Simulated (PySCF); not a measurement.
Excited-state calculation of C5H9NSi

C5H9NSi, computed with TDDFT PBE0/def2-SVPD, vertical, gas phase, core orbitals frozen in the response (PySCF 2.14.0).

The geometry comes from this level: GFN2-xTB.

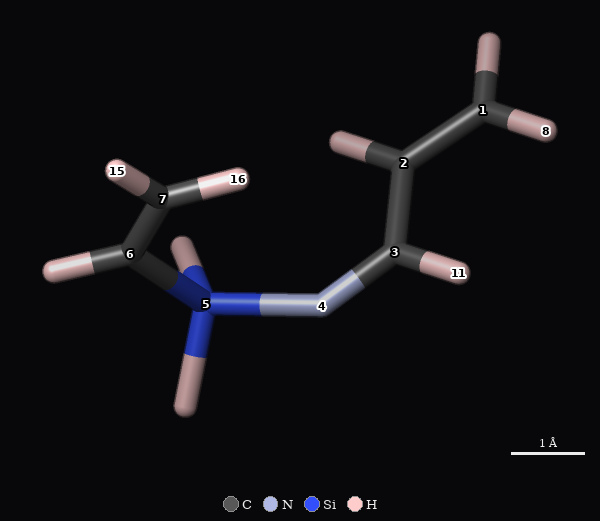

Figure 1. The structure as given in the input (stick view, seen at a tilt; atoms are numbered from 1 in the order of the input). Bond lengths as drawn: C–C 1.32 to 1.45 Å, C–H 1.08 to 1.09 Å, C–N 1.26 Å, C–Si 1.89 Å, H–Si 1.46 to 1.48 Å and N–Si 1.71 Å.

## Input file
```
{"job": {"kind": "uv", "xc": "PBE0", "basis": "def2-SVPD", "nstates": 6, "ntriplets": 2}, "charge": 0, "multiplicity": 1}
C     -3.067477     0.531548    -0.249314
C     -1.881277     0.089365     0.154323
C     -1.063524    -0.807263    -0.645257
N      0.078099    -1.250490    -0.361186
Si     1.218968    -1.029669     0.898889
C      2.444315     0.252946     0.259848
C      2.196166     1.141703    -0.686579
H     -3.484233     0.233024    -1.198287
H     -3.663497     1.204796     0.343647
H     -1.457329     0.392248     1.101977
H     -1.505098    -1.120722    -1.595679
H      1.832319    -2.353043     1.009578
H      0.758075    -0.577447     2.225678
H      3.420509     0.255054     0.729379
H      2.924968     1.868764    -1.015188
H      1.241419     1.178130    -1.188001
```

The first line tells a small driver script what to run in PySCF; the rest is the geometry in Å.

Run on 1 CPU thread, shared host.

Run as:
```bash
OMP_NUM_THREADS=1 python <driver script> task.json out
```

## What the program printed
```
coarse grid: 13696 points
cycle   1  E = -539.3148957622  dE =  6.997e-01  |g| = 4.860e-01  |ddm| = 6.798e+00
cycle   2  E = -539.2290603868  dE =  8.584e-02  |g| = 7.751e-01  |ddm| = 3.256e+00
cycle   3  E = -539.3710311426  dE = -1.420e-01  |g| = 1.504e-01  |ddm| = 2.546e+00
cycle   4  E = -539.3765558635  dE = -5.525e-03  |g| = 3.257e-02  |ddm| = 3.433e-01
cycle   5  E = -539.3768306175  dE = -2.748e-04  |g| = 9.953e-03  |ddm| = 8.598e-02
cycle   6  E = -539.3768560133  dE = -2.540e-05  |g| = 3.447e-03  |ddm| = 1.968e-02
cycle   7  E = -539.3768590996  dE = -3.086e-06  |g| = 7.386e-04  |ddm| = 6.923e-03
final grid: 127312 points
cycle   8  E = -539.4468767445  dE = -2.794e-05  |g| = 7.150e-03  |ddm| = 1.806e-01
cycle   9  E = -539.4468731972  dE =  3.547e-06  |g| = 8.081e-03  |ddm| = 3.152e-02
cycle  10  E = -539.4468905750  dE = -1.738e-05  |g| = 1.392e-03  |ddm| = 1.969e-02
cycle  11  E = -539.4468910577  dE = -4.827e-07  |g| = 2.747e-04  |ddm| = 3.494e-03
cycle  12  E = -539.4468910750  dE = -1.732e-08  |g| = 9.148e-05  |ddm| = 8.111e-04
cycle  13  E = -539.4468910769  dE = -1.904e-09  |g| = 4.193e-05  |ddm| = 2.258e-04
cycle  14  E = -539.4468910773  dE = -4.093e-10  |g| = 8.028e-06  |ddm| = 8.329e-05
```

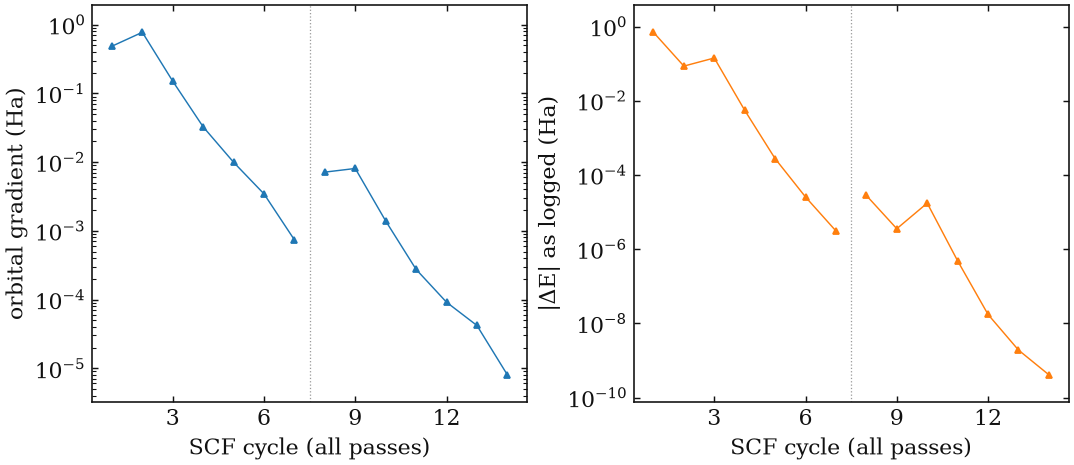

Figure 2. Convergence of the self-consistent field: orbital gradient and size of the energy change against the SCF cycle. The dotted line marks the change from a coarse to the final integration grid. The first 7 cycles use a coarse grid, the final grid takes over at cycle 8, and the field converges after 14 cycles in all.

```
converged SCF energy = -539.4468910773

Static polarisability (au): isotropic 98.751, principal 76.277 87.535 132.441

Singlet excitations
state   eV       nm        f      main configurations
  1   3.4319    361.3   0.00071   H->L 0.97
  2   5.1847    239.1   0.03241   H-1->L 0.69, H-2->L 0.30
  3   5.5847    222.0   0.00467   H->L+1 0.99
  4   5.7133    217.0   0.45236   H-2->L 0.60, H-1->L 0.25, H-3->L 0.10
  5   6.1607    201.3   0.00408   H->L+2 0.89
  6   6.3715    194.6   0.15339   H-3->L 0.80

Triplet excitations (Tamm-Dancoff, eV): 2.9072 3.4367
```

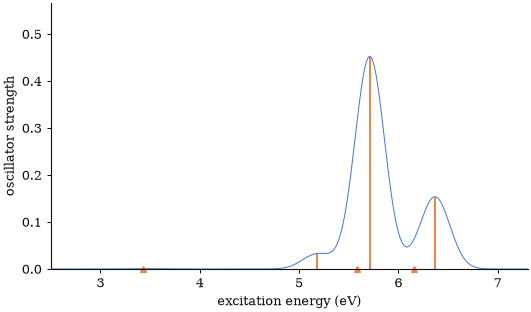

Figure 3. Computed excitations as sticks (degenerate states added up, dark ones marked on the axis), with a Gaussian envelope of 0.35 eV full width at half maximum, scaled to the tallest. Of the 6 states the lowest lies at 3.43 eV (f = 0.001); the strongest line is at 5.71 eV, or 217 nm (f = 0.452).

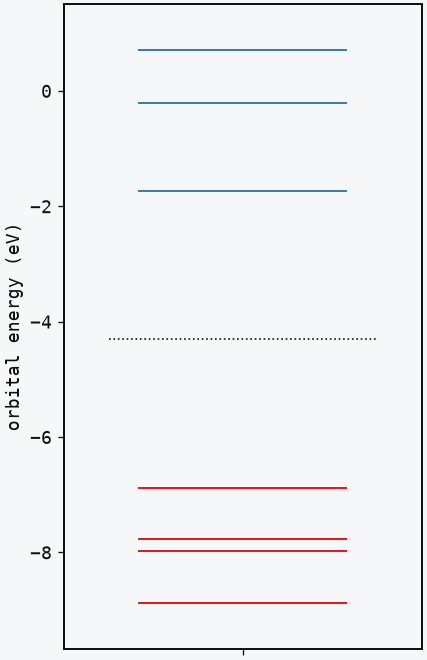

Figure 4. Orbital energies near the frontier; the dotted line parts filled from empty levels, and levels within 0.02 eV of each other stand side by side. Highest filled −6.89 eV, lowest empty −1.73 eV, 5.16 eV apart.

## Summary

```tsv
quantity	value
outcome	converged
total energy	−539.446891 hartree
HOMO	−6.89 eV
LUMO	−1.73 eV
dipole moment	2.30 D
mean polarisability	98.75 a.u.
lowest singlet excitation	3.43 eV
wall time	50 s
peak memory	0.84 GiB
```

Hardware used: one thread of Intel Xeon Platinum 8488C. The machine was shared with other jobs.
